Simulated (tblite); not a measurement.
# C6H12BP: the cost of one run

The runs use tblite 0.8.0 and PySCF 2.14.0, with density-fitted response routines of our own; the level of theory stands in each step. All values are computed, except where a source is named. Atoms count from 0, in the outputs and in this text.

### 1 The starting structure

20 atoms, charge 0, multiplicity 1; geometry from: force field or distance geometry start.

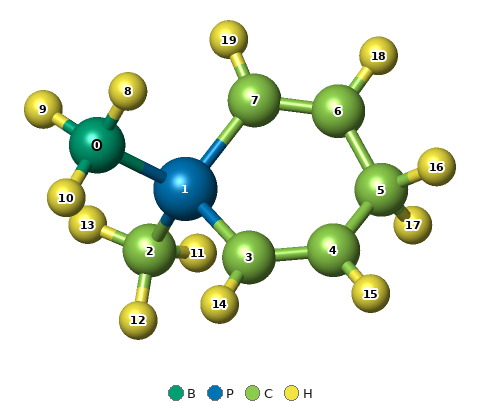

The starting geometry (boron teal, phosphorus blue, carbon green, hydrogen yellow), atoms numbered.

### 2 Optimising the geometry with GFN2-xTB

Job settings and geometry (Å):

```
{"job": {"kind": "relax", "xc": "GFN2-xTB", "basis": "xTB"}, "charge": 0, "multiplicity": 1}
B     -1.843800     1.609100     0.044200
P     -0.766800     0.076400    -0.096500
C     -1.661300    -1.457200    -0.291100
C      0.174400    -0.009900     1.426000
C      1.464000    -0.258200     1.346800
C      2.225200    -0.461100     0.110000
C      1.706100     0.107200    -1.132600
C      0.446100     0.399500    -1.376800
H     -1.141900     2.569700    -0.114000
H     -2.657900     1.665600    -0.809800
H     -2.343800     1.738600     1.115700
H     -1.053100    -2.251300    -0.763300
H     -1.968500    -1.893200     0.710200
H     -2.591100    -1.310100    -0.893900
H     -0.296400     0.127200     2.396800
H      2.016100    -0.305100     2.307800
H      3.213300     0.075100     0.293800
H      2.496900    -1.544000    -0.002400
H      2.418300     0.317000    -1.937600
H      0.159000     0.815300    -2.336500
```

Run with:

```sh
$ OMP_NUM_THREADS=1 python probes_run.py task.json out
```

One launch serves the whole session: the jobs run in the order shown.

Q: Estimate the wall time and peak memory of this first job on 1 thread of Arm Neoverse N1, shared host.

About 2.2 s, with a peak of 0.18 GiB.
